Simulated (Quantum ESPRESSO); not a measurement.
# Si/GaAs(110) interfaces, stepped through the in-plane cubic lattice constant, part 10 of 11

Aim: how the results for Si/GaAs(110) interfaces change with the in-plane cubic lattice constant.

Quantum ESPRESSO 7.5; plane-wave DFT, LDA, GBRV ultrasoft pseudopotentials.

So far. Step 17 (Relaxing cell and ions, 5.644 Å):  The last row is no step: it is a fresh SCF in the final cell with a new plane-wave basis, -0 meV from the row before. Step 19 (Variable-cell relaxation, 5.644 Å):  The last row is no step: it is a fresh SCF in the final cell with a new plane-wave basis, +1 meV from the row before.

## 23. Relaxing cell and ions, 5.696 Å

System of this step: Si, held at a = 5.696 Å in the (110) plane. It takes space group Imma (No. 74, orthorhombic). The conventional cell has a = 3.669 Å, b = 4.028 Å, c = 5.696 Å, α = 90.00°, β = 90.00°, γ = 90.00°. Nearest to Si lie 4 Si at 2.32 to 2.47 Å.

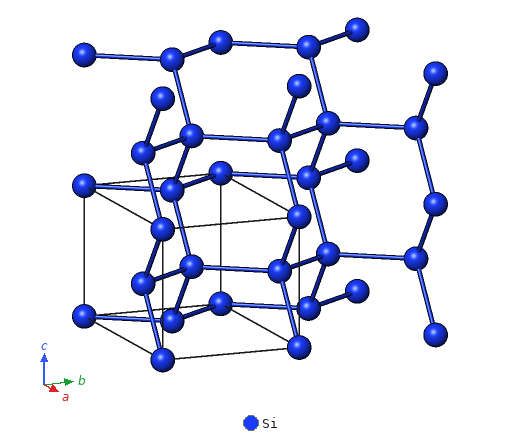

The cell of this step (silicon blue). 1×2×2 cells are drawn. Some periodic images of atoms are drawn too.

The input, m7.first.relax.in:

```
&control
  prefix = 'm7.first.relax'
  outdir = './out'
  pseudo_dir = './pseudo'
  nstep = 70
  forc_conv_thr = 0.0004
  calculation = 'vc-relax'
/
&system
  ibrav = 0
  nat = 4
  ntyp = 1
  ecutwfc = 48
  ecutrho = 240
  occupations = 'smearing'
  smearing = 'fd'
  degauss = 0.002
/
&electrons
  conv_thr = 1e-09
  mixing_beta = 0.4
  electron_maxstep = 120
/
&ions
/
&cell
  cell_dofree = 'z'
  press_conv_thr = 0.4
/
ATOMIC_SPECIES
  Si  28.0850  si_lda_v1.uspp.F.UPF
CELL_PARAMETERS angstrom
  5.69600000000000 0.00000000000000 0.00000000000000
  0.00000000000000 4.02768022563857 0.00000000000000
  0.00000000000000 0.00000000000000 3.66881391753418
ATOMIC_POSITIONS crystal
  Si  0.000000000000 0.000000000000 0.000000000000
  Si  0.250000000000 0.500000000000 0.000000000000
  Si  0.500000000000 0.500000000000 0.500000000000
  Si  0.750000000000 0.000000000000 0.500000000000
K_POINTS automatic
  3 4 4 0 0 0
```

Command:

```sh
$ OMP_NUM_THREADS=1 mpirun -n 4 pw.x -nk 2 -in m7.first.relax.in > m7.first.relax.out
```

The log of the run:

```text
[banner, memory and clock lines left out]
Program PWSCF v.7.5 starts
[...]
Message from routine setup:
[...]
number of electrons       =        16.00
     number of Kohn-Sham states=           12
     kinetic-energy cutoff     =      48.0000  Ry
     charge density cutoff     =     240.0000  Ry
[...]
number of k points=    18  Fermi-Dirac smearing, width (Ry)=  0.0020
[...]
Dense  grid:    35667 G-vectors     FFT dimensions: (  54,  40,  36)
[...]
Starting wfcs are   16 randomized atomic wfcs
[...]
estimated scf accuracy    <       0.11594679 Ry
[...]
estimated scf accuracy    <       0.03102581 Ry
[...]
estimated scf accuracy    <       0.00091634 Ry
[...]
estimated scf accuracy    <       0.00039230 Ry
[...]
estimated scf accuracy    <       0.00001508 Ry
[...]
estimated scf accuracy    <       0.00000501 Ry
[...]
estimated scf accuracy    <       0.00000135 Ry
[...]
estimated scf accuracy    <       0.00000007 Ry
[...]
estimated scf accuracy    <          3.5E-09 Ry
[...]
the Fermi energy is     5.8749 ev
!    total energy              =     -38.48458438 Ry
     estimated scf accuracy    <          6.9E-11 Ry
     smearing contrib. (-TS)   =      -0.00004490 Ry
     internal energy E=F+TS    =     -38.48453948 Ry
[...]
one-electron contribution =       9.27982054 Ry
     hartree contribution      =       2.36401746 Ry
     xc contribution           =     -17.13096211 Ry
     ewald contribution        =     -32.99741536 Ry
     convergence has been achieved in  10 iterations
[...]
Total force =     0.050507     Total SCF correction =     0.000002
[...]
estimated scf accuracy    <       0.00026480 Ry
[...]
estimated scf accuracy    <       0.00003057 Ry
[...]
estimated scf accuracy    <       0.00000268 Ry
[...]
estimated scf accuracy    <       0.00000012 Ry
[...]
estimated scf accuracy    <          2.8E-09 Ry
[...]
the Fermi energy is     5.8082 ev
!    total energy              =     -38.48802624 Ry
     estimated scf accuracy    <          4.4E-10 Ry
     smearing contrib. (-TS)   =      -0.00010617 Ry
     internal energy E=F+TS    =     -38.48792007 Ry
[...]
one-electron contribution =       9.17512853 Ry
     hartree contribution      =       2.35762623 Ry
     xc contribution           =     -17.10074329 Ry
     ewald contribution        =     -32.91993154 Ry
     convergence has been achieved in   6 iterations
[...]
Total force =     0.021462     Total SCF correction =     0.000005
[...]
estimated scf accuracy    <       0.00017331 Ry
[...]
estimated scf accuracy    <       0.00002075 Ry
[...]
estimated scf accuracy    <       0.00000155 Ry
[...]
estimated scf accuracy    <       0.00000023 Ry
[...]
estimated scf accuracy    <          2.7E-09 Ry
[...]
the Fermi energy is     5.7535 ev
!    total energy              =     -38.48891334 Ry
     estimated scf accuracy    <          1.2E-10 Ry
     smearing contrib. (-TS)   =      -0.00011126 Ry
     internal energy E=F+TS    =     -38.48880208 Ry
[...]
one-electron contribution =       9.08612212 Ry
     hartree contribution      =       2.35495149 Ry
     xc contribution           =     -17.07776986 Ry
     ewald contribution        =     -32.85210584 Ry
     convergence has been achieved in   6 iterations
[...]
Total force =     0.002117     Total SCF correction =     0.000005
[...]
estimated scf accuracy    <       0.00000215 Ry
[...]
estimated scf accuracy    <       0.00000024 Ry
[...]
estimated scf accuracy    <       0.00000002 Ry
[...]
estimated scf accuracy    <          9.2E-10 Ry
[...]
estimated scf accuracy    <          3.0E-11 Ry
[...]
the Fermi energy is     5.7471 ev
!    total energy              =     -38.48892321 Ry
     estimated scf accuracy    <          2.5E-12 Ry
     smearing contrib. (-TS)   =      -0.00010817 Ry
     internal energy E=F+TS    =     -38.48881503 Ry
[...]
one-electron contribution =       9.07531301 Ry
     hartree contribution      =       2.35492475 Ry
     xc contribution           =     -17.07520714 Ry
     ewald contribution        =     -32.84384566 Ry
     convergence has been achieved in   6 iterations
[...]
Total force =     0.000017     Total SCF correction =     0.000001
[...]
number of electrons       =        16.00
     number of Kohn-Sham states=           12
     kinetic-energy cutoff     =      48.0000  Ry
     charge density cutoff     =     240.0000  Ry
[...]
number of k points=    18  Fermi-Dirac smearing, width (Ry)=  0.0020
[...]
Dense  grid:    36411 G-vectors     FFT dimensions: (  54,  40,  36)
[...]
Starting wfcs are   16 randomized atomic wfcs
[...]
estimated scf accuracy    <       0.11154710 Ry
[...]
estimated scf accuracy    <       0.02927468 Ry
[...]
estimated scf accuracy    <       0.00096212 Ry
[...]
estimated scf accuracy    <       0.00041759 Ry
[...]
estimated scf accuracy    <       0.00002941 Ry
[...]
estimated scf accuracy    <       0.00000703 Ry
[...]
estimated scf accuracy    <       0.00000317 Ry
[...]
estimated scf accuracy    <       0.00000002 Ry
[...]
estimated scf accuracy    <       0.00000001 Ry
[...]
estimated scf accuracy    <          9.4E-09 Ry
[...]
estimated scf accuracy    <          6.9E-10 Ry
[...]
estimated scf accuracy    <          1.5E-10 Ry
[...]
the Fermi energy is     5.7471 ev
!    total energy              =     -38.48892444 Ry
     estimated scf accuracy    <          2.0E-11 Ry
     smearing contrib. (-TS)   =      -0.00010817 Ry
     internal energy E=F+TS    =     -38.48881627 Ry
[...]
one-electron contribution =       9.07531306 Ry
     hartree contribution      =       2.35492345 Ry
     xc contribution           =     -17.07520712 Ry
     ewald contribution        =     -32.84384566 Ry
     convergence has been achieved in  13 iterations
[...]
Total force =     0.000017     Total SCF correction =     0.000003
[...]
```

Run time: 20 s. Hardware: 4 MPI ranks of Arm Neoverse V1, shared host; peak memory 0.33 GiB; 78 s of CPU time.

Step by step:

| step | energy less that of the first step (eV) | largest force (eV/Å) | volume (Å³) |
| --- | --- | --- | --- |
| 1 | 0.0000 | 0.6493 | 84.17 |
| 2 | -0.0468 | 0.2759 | 85.01 |
| 3 | -0.0589 | 0.0272 | 85.68 |
| 4 | -0.0590 | 0.0002 | 85.76 |
| 5 | -0.0590 | 0.0002 | 85.76 |

| cell as run | before | after | change |
| --- | --- | --- | --- |
| a (Å) | 5.696 | 5.696 | +0.0 % |
| b (Å) | 4.028 | 4.028 | +0.0 % |
| c (Å) | 3.669 | 3.738 | +1.9 % |
| volume (Å³/atom) | 21.04 | 21.44 | +1.9 % |

The atoms that moved most (Å, as changes of fractional coordinates times the final cell):

| atom | dx | dy | dz | length |
| --- | --- | --- | --- | --- |
| Si4 | -0.025 | 0.000 | 0.000 | 0.025 |
| Si1 | 0.025 | 0.000 | 0.000 | 0.025 |
| Si3 | 0.025 | 0.000 | 0.000 | 0.025 |
| Si2 | -0.025 | 0.000 | 0.000 | 0.025 |

The relaxed structure:

```cif
data_structure
_symmetry_space_group_name_H-M 'P 1'
_symmetry_Int_Tables_number 1
_cell_length_a 5.6960
_cell_length_b 4.0277
_cell_length_c 3.7381
_cell_angle_alpha 90.000
_cell_angle_beta 90.000
_cell_angle_gamma 90.000
_cell_volume 85.76
loop_
_atom_site_label
_atom_site_type_symbol
_atom_site_fract_x
_atom_site_fract_y
_atom_site_fract_z
_atom_site_occupancy
Si1 Si 0.00431 0.00000 0.00000 1
Si2 Si 0.24569 0.50000 0.00000 1
Si3 Si 0.50431 0.50000 0.50000 1
Si4 Si 0.74569 0.00000 0.50000 1
```

 The last row is no step: it is a fresh SCF in the final cell with a new plane-wave basis, -0 meV from the row before.

This step gave:

```
free energy             : -523.6685 eV
energy at zero smearing : -523.6678 eV
Fermi energy            : 5.747 eV
```

## 24. Self-consistent run, 5.696 Å

The input, m7.first.bulk.in:

```
&control
  prefix = 'm7.first.bulk'
  outdir = './out'
  pseudo_dir = './pseudo'
  calculation = 'scf'
  tprnfor = .true.
/
&system
  ibrav = 0
  nat = 4
  ntyp = 1
  ecutwfc = 40
  ecutrho = 200
  occupations = 'smearing'
  smearing = 'fd'
  degauss = 0.002
  nbnd = 12
/
&electrons
  conv_thr = 1e-09
  mixing_beta = 0.4
  electron_maxstep = 120
/
ATOMIC_SPECIES
  Si  28.0850  si_lda_v1.uspp.F.UPF
CELL_PARAMETERS angstrom
  5.69600000000000 0.00000000000000 0.00000000000000
  0.00000000000000 4.02768022600000 0.00000000000000
  0.00000000000000 0.00000000000000 3.73808009200000
ATOMIC_POSITIONS crystal
  Si  0.004308609600 0.000000000000 0.000000000000
  Si  0.245691438200 0.500000000000 0.000000000000
  Si  0.504308567200 0.500000000000 0.500000000000
  Si  0.745691385000 0.000000000000 0.500000000000
K_POINTS automatic
  6 8 8 0 0 0
```

Command:

```sh
$ OMP_NUM_THREADS=1 mpirun -n 4 pw.x -nk 4 -in m7.first.bulk.in > m7.first.bulk.out
```

The log of the run:

```text
[banner, memory and clock lines left out]
Program PWSCF v.7.5 starts
[...]
Message from routine setup:
[...]
number of electrons       =        16.00
     number of Kohn-Sham states=           12
     kinetic-energy cutoff     =      40.0000  Ry
     charge density cutoff     =     200.0000  Ry
[...]
number of k points=   100  Fermi-Dirac smearing, width (Ry)=  0.0020
[...]
Dense  grid:    27657 G-vectors     FFT dimensions: (  50,  36,  32)
[...]
Starting wfcs are   16 randomized atomic wfcs
[...]
estimated scf accuracy    <       0.10518689 Ry
[...]
estimated scf accuracy    <       0.02857539 Ry
[...]
estimated scf accuracy    <       0.00071950 Ry
[...]
estimated scf accuracy    <       0.00019936 Ry
[...]
estimated scf accuracy    <       0.00000656 Ry
[...]
estimated scf accuracy    <       0.00000204 Ry
[...]
estimated scf accuracy    <       0.00000010 Ry
[...]
estimated scf accuracy    <       0.00000001 Ry
[...]
the Fermi energy is     5.7452 ev
!    total energy              =     -38.49951078 Ry
     estimated scf accuracy    <          4.5E-10 Ry
     smearing contrib. (-TS)   =      -0.00003578 Ry
     internal energy E=F+TS    =     -38.49947500 Ry
[...]
one-electron contribution =       9.06953672 Ry
     hartree contribution      =       2.34610042 Ry
     xc contribution           =     -17.07126648 Ry
     ewald contribution        =     -32.84384566 Ry
     convergence has been achieved in   9 iterations
[...]
Total force =     0.006162     Total SCF correction =     0.000007
[...]
```

The job ended after 13 s (4 MPI ranks; peak memory 0.34 GiB).

Read from the output:

| Item | Value |
| --- | --- |
| free energy | -523.8125 eV |
| energy at zero smearing | -523.8123 eV |
| Fermi energy | 5.745 eV |
| valence top, on the run's zero | 5.721 eV |
| conduction bottom, on the run's zero | 5.766 eV |
| gap by band count | 0.04524 eV |

## 25. Variable-cell relaxation, 5.696 Å

System of this step: GaAs, held at a = 5.696 Å in the (110) plane. The structure is orthorhombic, space group Imm2 (No. 44). The conventional cell has a = 3.980 Å, b = 4.028 Å, c = 5.696 Å, α = 90.00°, β = 90.00°, γ = 90.00°. Ga has 4 As at 2.45 to 2.47 Å nearest. As has 4 Ga at 2.45 to 2.47 Å nearest. Farther neighbours are not listed.

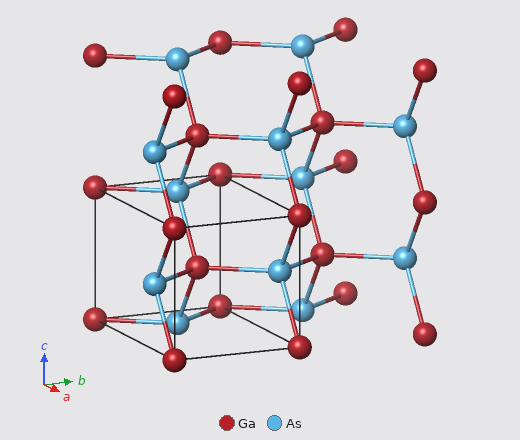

The cell of this step (gallium red, arsenic blue). 1×2×2 cells are drawn. Some periodic images of atoms are drawn too.

The input, m7.relax.in:

```
&control
  prefix = 'm7.relax'
  outdir = './out'
  pseudo_dir = './pseudo'
  nstep = 70
  forc_conv_thr = 0.0004
  calculation = 'vc-relax'
/
&system
  ibrav = 0
  nat = 4
  ntyp = 2
  ecutwfc = 48
  ecutrho = 240
  occupations = 'smearing'
  smearing = 'fd'
  degauss = 0.002
/
&electrons
  conv_thr = 1e-09
  mixing_beta = 0.4
  electron_maxstep = 120
/
&ions
/
&cell
  cell_dofree = 'z'
  press_conv_thr = 0.4
/
ATOMIC_SPECIES
  Ga  69.7230  ga_lda_v1.4.uspp.F.UPF
  As  74.9216  as_lda_v1.uspp.F.UPF
CELL_PARAMETERS angstrom
  5.69600000000000 0.00000000000000 0.00000000000000
  0.00000000000000 4.02768022563857 0.00000000000000
  0.00000000000000 0.00000000000000 3.97975083095348
ATOMIC_POSITIONS crystal
  Ga  0.000000000000 0.000000000000 0.000000000000
  As  0.250000000000 0.500000000000 0.000000000000
  Ga  0.500000000000 0.500000000000 0.500000000000
  As  0.750000000000 0.000000000000 0.500000000000
K_POINTS automatic
  3 4 4 0 0 0
```

Command:

```sh
$ OMP_NUM_THREADS=1 mpirun -n 4 pw.x -nk 2 -in m7.relax.in > m7.relax.out
```

The log of the run:

```text
[banner, memory and clock lines left out]
Program PWSCF v.7.5 starts
[...]
Message from routine setup:
[...]
number of electrons       =        48.00
     number of Kohn-Sham states=           29
     kinetic-energy cutoff     =      48.0000  Ry
     charge density cutoff     =     240.0000  Ry
[...]
number of k points=    18  Fermi-Dirac smearing, width (Ry)=  0.0020
[...]
Dense  grid:    38789 G-vectors     FFT dimensions: (  54,  40,  40)
[...]
Starting wfcs are   32 randomized atomic wfcs
[...]
estimated scf accuracy    <      13.19930996 Ry
[...]
estimated scf accuracy    <       1.59803351 Ry
[...]
estimated scf accuracy    <       0.15594050 Ry
[...]
estimated scf accuracy    <       0.00285860 Ry
[...]
estimated scf accuracy    <       0.00158102 Ry
[...]
estimated scf accuracy    <       0.00011467 Ry
[...]
estimated scf accuracy    <       0.00000489 Ry
[...]
estimated scf accuracy    <       0.00000031 Ry
[...]
estimated scf accuracy    <       0.00000028 Ry
[...]
estimated scf accuracy    <       0.00000003 Ry
[...]
the Fermi energy is     6.9814 ev
!    total energy              =    -909.64249264 Ry
     estimated scf accuracy    <          5.4E-10 Ry
     smearing contrib. (-TS)   =      -0.00003450 Ry
     internal energy E=F+TS    =    -909.64245814 Ry
[...]
one-electron contribution =    -816.63780796 Ry
     hartree contribution      =     423.29458146 Ry
     xc contribution           =    -157.73448534 Ry
     ewald contribution        =    -358.56474629 Ry
     convergence has been achieved in  11 iterations
[...]
Total force =     0.006104     Total SCF correction =     0.000020
[...]
estimated scf accuracy    <       0.00000128 Ry
[...]
estimated scf accuracy    <       0.00000021 Ry
[...]
estimated scf accuracy    <       0.00000002 Ry
[...]
estimated scf accuracy    <          3.2E-09 Ry
[...]
the Fermi energy is     7.0122 ev
!    total energy              =    -909.64258661 Ry
     estimated scf accuracy    <          1.7E-10 Ry
     smearing contrib. (-TS)   =      -0.00003269 Ry
     internal energy E=F+TS    =    -909.64255392 Ry
[...]
one-electron contribution =    -816.30656954 Ry
     hartree contribution      =     423.16117613 Ry
     xc contribution           =    -157.73836287 Ry
     ewald contribution        =    -358.75879764 Ry
     convergence has been achieved in   5 iterations
[...]
Total force =     0.004764     Total SCF correction =     0.000110
[...]
WARNING: bfgs curvature condition failed, Theta= 0.977
[...]
estimated scf accuracy    <       0.00000148 Ry
[...]
estimated scf accuracy    <       0.00000024 Ry
[...]
estimated scf accuracy    <       0.00000002 Ry
[...]
estimated scf accuracy    <          3.6E-09 Ry
[...]
estimated scf accuracy    <          2.0E-10 Ry
[...]
estimated scf accuracy    <          1.3E-11 Ry
[...]
the Fermi energy is     7.0471 ev
!    total energy              =    -909.64266301 Ry
     estimated scf accuracy    <          2.5E-12 Ry
     smearing contrib. (-TS)   =      -0.00003201 Ry
     internal energy E=F+TS    =    -909.64263100 Ry
[...]
one-electron contribution =    -815.94173650 Ry
     hartree contribution      =     423.01453141 Ry
     xc contribution           =    -157.74265511 Ry
     ewald contribution        =    -358.97277081 Ry
     convergence has been achieved in   7 iterations
[...]
Total force =     0.003540     Total SCF correction =     0.000001
[...]
estimated scf accuracy    <       0.00000335 Ry
[...]
estimated scf accuracy    <       0.00000055 Ry
[...]
estimated scf accuracy    <       0.00000005 Ry
[...]
estimated scf accuracy    <          8.9E-09 Ry
[...]
estimated scf accuracy    <          4.8E-10 Ry
[...]
estimated scf accuracy    <          3.9E-11 Ry
[...]
the Fermi energy is     7.1008 ev
!    total energy              =    -909.64273777 Ry
     estimated scf accuracy    <          5.2E-12 Ry
     smearing contrib. (-TS)   =      -0.00003273 Ry
     internal energy E=F+TS    =    -909.64270504 Ry
[...]
one-electron contribution =    -815.39212818 Ry
     hartree contribution      =     422.79363164 Ry
     xc contribution           =    -157.74911110 Ry
     ewald contribution        =    -359.29509739 Ry
     convergence has been achieved in   7 iterations
[...]
Total force =     0.001630     Total SCF correction =     0.000015
[...]
estimated scf accuracy    <       0.00000271 Ry
[...]
estimated scf accuracy    <       0.00000044 Ry
[...]
estimated scf accuracy    <       0.00000004 Ry
[...]
estimated scf accuracy    <          6.5E-09 Ry
[...]
estimated scf accuracy    <          3.6E-10 Ry
[...]
estimated scf accuracy    <          2.4E-11 Ry
[...]
the Fermi energy is     7.1496 ev
!    total energy              =    -909.64275774 Ry
     estimated scf accuracy    <          4.2E-12 Ry
     smearing contrib. (-TS)   =      -0.00003429 Ry
     internal energy E=F+TS    =    -909.64272345 Ry
[...]
one-electron contribution =    -814.89382815 Ry
     hartree contribution      =     422.59335162 Ry
     xc contribution           =    -157.75493768 Ry
     ewald contribution        =    -359.58730924 Ry
     convergence has been achieved in   7 iterations
[...]
Total force =     0.000067     Total SCF correction =     0.000006
[...]
number of electrons       =        48.00
     number of Kohn-Sham states=           29
     kinetic-energy cutoff     =      48.0000  Ry
     charge density cutoff     =     240.0000  Ry
[...]
number of k points=    18  Fermi-Dirac smearing, width (Ry)=  0.0020
[...]
Dense  grid:    38393 G-vectors     FFT dimensions: (  54,  40,  40)
[...]
Starting wfcs are   32 randomized atomic wfcs
[...]
estimated scf accuracy    <      14.50516989 Ry
[...]
estimated scf accuracy    <       2.03716806 Ry
[...]
estimated scf accuracy    <       0.21476681 Ry
[...]
estimated scf accuracy    <       0.00338765 Ry
[...]
estimated scf accuracy    <       0.00102261 Ry
[...]
estimated scf accuracy    <       0.00021372 Ry
[...]
estimated scf accuracy    <       0.00000205 Ry
[...]
estimated scf accuracy    <       0.00000265 Ry
[...]
estimated scf accuracy    <       0.00000136 Ry
[...]
estimated scf accuracy    <          3.2E-09 Ry
[...]
estimated scf accuracy    <          2.5E-09 Ry
[...]
estimated scf accuracy    <          3.4E-10 Ry
[...]
estimated scf accuracy    <          2.6E-11 Ry
[...]
the Fermi energy is     7.1496 ev
!    total energy              =    -909.64267052 Ry
     estimated scf accuracy    <          2.4E-12 Ry
     smearing contrib. (-TS)   =      -0.00003430 Ry
     internal energy E=F+TS    =    -909.64263623 Ry
[...]
one-electron contribution =    -814.89373641 Ry
     hartree contribution      =     422.59338852 Ry
     xc contribution           =    -157.75497909 Ry
     ewald contribution        =    -359.58730925 Ry
     convergence has been achieved in  14 iterations
[...]
Total force =     0.000067     Total SCF correction =     0.000006
[...]
```

It took 64 s on 4 MPI ranks; peak memory 0.37 GiB.

The steps of the relaxation:

| step | energy less that of the first step (eV) | largest force (eV/Å) | volume (Å³) |
| --- | --- | --- | --- |
| 1 | 0.0000 | 0.0785 | 91.30 |
| 2 | -0.0013 | 0.0613 | 91.15 |
| 3 | -0.0023 | 0.0455 | 90.99 |
| 4 | -0.0033 | 0.0210 | 90.75 |
| 5 | -0.0036 | 0.0009 | 90.53 |
| 6 | -0.0024 | 0.0009 | 90.53 |

| cell as run | before | after | change |
| --- | --- | --- | --- |
| a (Å) | 5.696 | 5.696 | +0.0 % |
| b (Å) | 4.028 | 4.028 | +0.0 % |
| c (Å) | 3.980 | 3.946 | -0.8 % |
| volume (Å³/atom) | 22.83 | 22.63 | -0.8 % |

Final coordinates:

```xyz
4
Lattice="5.6960 0.0000 0.0000 0.0000 4.0277 0.0000 0.0000 0.0000 3.9461" Properties=species:S:1:pos:R:3 pbc="T T T"
Ga    0.0079    0.0000    0.0000
As    1.4161    2.0138    0.0000
Ga    2.8559    2.0138    1.9730
As    4.2641    0.0000    1.9730
```

 The last row is no step: it is a fresh SCF in the final cell with a new plane-wave basis, +1 meV from the row before.

Read from the output:

```
free energy             : -12376.3190 eV
energy at zero smearing : -12376.3188 eV
Fermi energy            : 7.150 eV
```

(Part 10 of 11 ends here.)

[Logs are printed without paths, hosts, clocks, repeated set-up lines and the standing remarks that a program may print on its own settings, such as how far it seeks lower states.]

[Hosts, paths, dates, database ids (printed as entryN), source tags and the programs' standing remarks are cut or masked in the printed files.]

[Maps of the electrostatic potential energy from the unnamed code leave out the sawtooth potential of an applied field or a dipole correction, so their vacuum need not be flat; planar profiles and work functions include it.]
